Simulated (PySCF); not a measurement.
## Ts calculation of CuHO

The run: ts calculation of CuHO. Method and program: N12-SX/3-21G, RKS, dispersion D3(BJ) (PySCF 2.14.0).

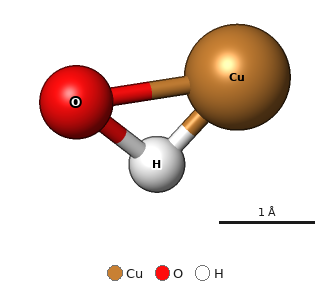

The input geometry (ball-and-stick view, seen at a tilt). Sticks mark near contacts. Bond lengths as drawn: Cu–H 1.26 Å, Cu–O 1.78 Å and H–O 1.26 Å.

## Input file (input.py)
```python
from pyscf import gto, dft
from pyscf.geomopt.geometric_solver import kernel as optimise

molecule = gto.M(
    atom='mol.xyz',
    cart=True,
    basis='3-21g',
    max_memory=1860,
    charge=0,
    spin=0,
    verbose=3,
)

mf = dft.RKS(molecule)
mf.xc = 'n12-sx'
mf = mf.density_fit(auxbasis='def2-universal-jkfit')
mf.disp = 'd3bj'
mf.max_cycle = 100
converged, mol_eq = optimise(mf, maxsteps=60, transition=True, hessian=True)
print('converged:', converged)
print(mol_eq.tostring())

mf.reset(mol_eq)
molecule = mol_eq
mf.kernel()
if not mf.converged:
    mf = mf.newton().run(mf.mo_coeff, mf.mo_occ)
e_final = mf.e_tot
print('E(%s) = %.9f' % ('N12-SX', e_final))
```

## File mol.xyz
```
3
CuHO
Cu    -1.152790     0.285260    -0.596950
O      0.412870     0.307820     0.260030
H     -0.318078    -0.588471    -0.239947
```

Machine: 1 thread of Intel Xeon @ 2.50GHz (Skylake/Cascade Lake), 189 GiB of memory available, shared host.

Command:
```bash
OMP_NUM_THREADS=1 python input.py
```

## What the program printed
```
LinAlgWarning: An ill-conditioned matrix detected: slice 0 has rcond = 3.5336184283019676e-20.
converged SCF energy = -1706.80630433914
LinAlgWarning: An ill-conditioned matrix detected: slice 0 has rcond = 3.533618428301967e-20.

WARN: DFTD3 does not support analytical Hessian, using finite difference

WARN: Mole.unit (angstrom) is changed to Bohr

#|     Arguments passed to driver run_optimizer():      |#
customengine              <pyscf.geomopt.geometric_solver.PySCFEngine object>
maxiter                   60
transition                True
----------------------------------------------------------
 Transition state optimization requested.
Custom engine selected.
Requested bond order-based connectivity but it is not available in the current engine
Bonds will be generated from interatomic distances less than 1.20 times sum of covalent radii
9 internal coordinates being used (instead of 9 Cartesians)
Internal coordinate system (atoms numbered from 1):
Distance 1-2
Distance 1-3
Angle 2-1-3
Translation-X 1-3
Translation-Y 1-3
Translation-Z 1-3
Rotation-A 1-3
Rotation-B 1-3
Rotation-C 1-3
<class 'geometric.internal.Distance'> : 2
<class 'geometric.internal.Angle'> : 1
<class 'geometric.internal.TranslationX'> : 1
<class 'geometric.internal.TranslationY'> : 1
<class 'geometric.internal.TranslationZ'> : 1
<class 'geometric.internal.RotationA'> : 1
<class 'geometric.internal.RotationB'> : 1
<class 'geometric.internal.RotationC'> : 1
> ===== Optimization Info: ====
> Job type: Transition state optimization
> Maximum number of optimization cycles: 60
> Initial / maximum trust radius (Angstrom): 0.010 / 0.030
> Convergence Criteria:
> Will converge when all 5 criteria are reached:
>  |Delta-E| < 1.00e-06
>  RMS-Grad  < 3.00e-04
>  Max-Grad  < 4.50e-04
>  RMS-Disp  < 1.20e-03
>  Max-Disp  < 1.80e-03
> === End Optimization Info ===

Geometry optimization cycle 1
Cartesian coordinates (Angstrom)
 Atom        New coordinates             dX        dY        dZ
  Cu  -1.152790   0.285260  -0.596950    0.000000  0.000000  0.000000
   O   0.412870   0.307820   0.260030   -0.000000  0.000000  0.000000
   H  -0.318078  -0.588471  -0.239947    0.000000  0.000000  0.000000

WARN: Mole.unit (angstrom) is changed to Bohr

LinAlgWarning: An ill-conditioned matrix detected: slice 0 has rcond = 4.2272606986866045e-20.
converged SCF energy = -1706.80630445029
```

## What the run reported

```csv
quantity,value
outcome,refused by the program
basis functions,40
```

## Diagnosis

The field converged, but a later step was refused: “LinAlgError”

The PySCF run behind this (3 atoms in its input) lasted 34 s of wall time on one thread of Intel Xeon at 2.5 GHz (Skylake/Cascade Lake). The machine was shared, so the time is rough.
